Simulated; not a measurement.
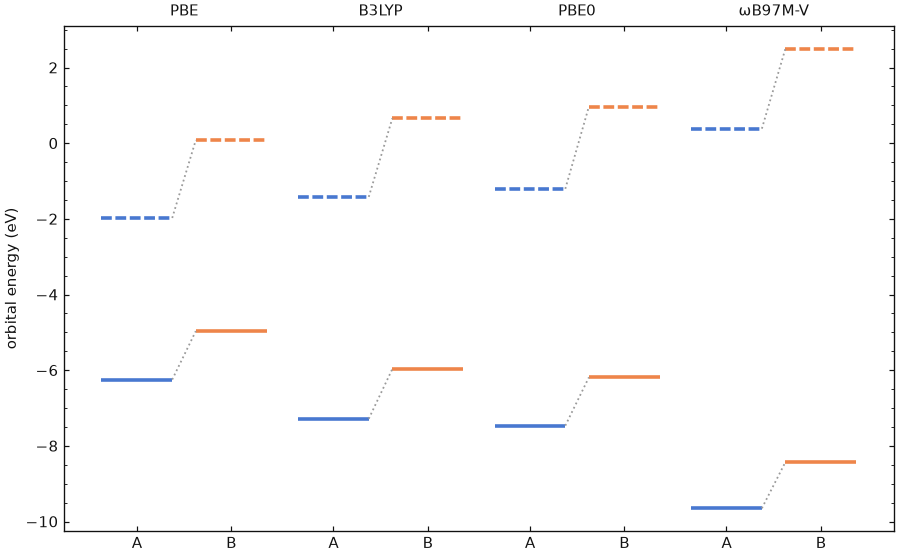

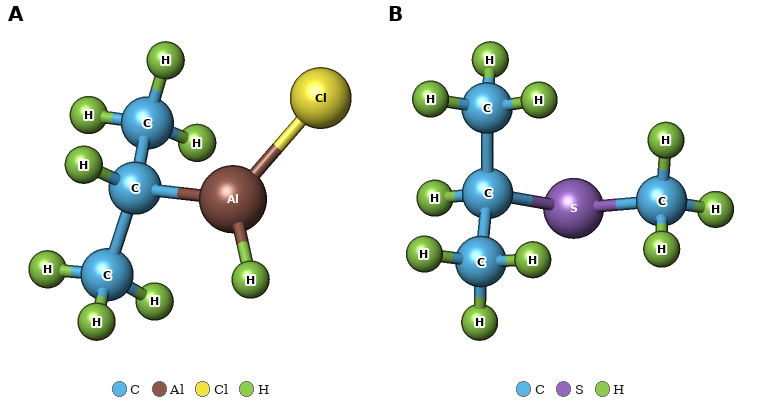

One change: A, C₃H₈AlCl (SMILES C[CH](C)[AlH][Cl]), becomes B, C₄H₁₀S (SMILES CSC(C)C). AlHCl (bound through Al) on C is replaced by CH₃S (bound through S). HOMO (solid) and LUMO (dashed) computed in def2-TZVPP at PBE0-D4/def2-TZVP geometries, both minima by their frequencies, gas phase. Empty levels above zero depend strongly on the basis.

Q: What does the change do to HOMO and LUMO?

A: PBE: the HOMO rises by 1.28 eV, the LUMO rises by 2.06 eV, and the separation goes from 4.27 to 5.05 eV. B3LYP: the HOMO rises by 1.32 eV, the LUMO rises by 2.08 eV, and the separation goes from 5.87 to 6.63 eV. PBE0: the HOMO rises by 1.28 eV, the LUMO rises by 2.17 eV, and the separation goes from 6.26 to 7.16 eV. ωB97M-V: the HOMO rises by 1.22 eV, the LUMO rises by 2.12 eV, and the separation goes from 10.04 to 10.93 eV.

Q: Do the functionals agree on the effect?

A: They agree on the direction for both levels; the HOMO shift lies between 1.22 and 1.32 eV and the LUMO shift between 2.06 and 2.17 eV, while the separations themselves differ by up to 5.9 eV between functionals.

Known limits of this run: one conformer of each flexible molecule.
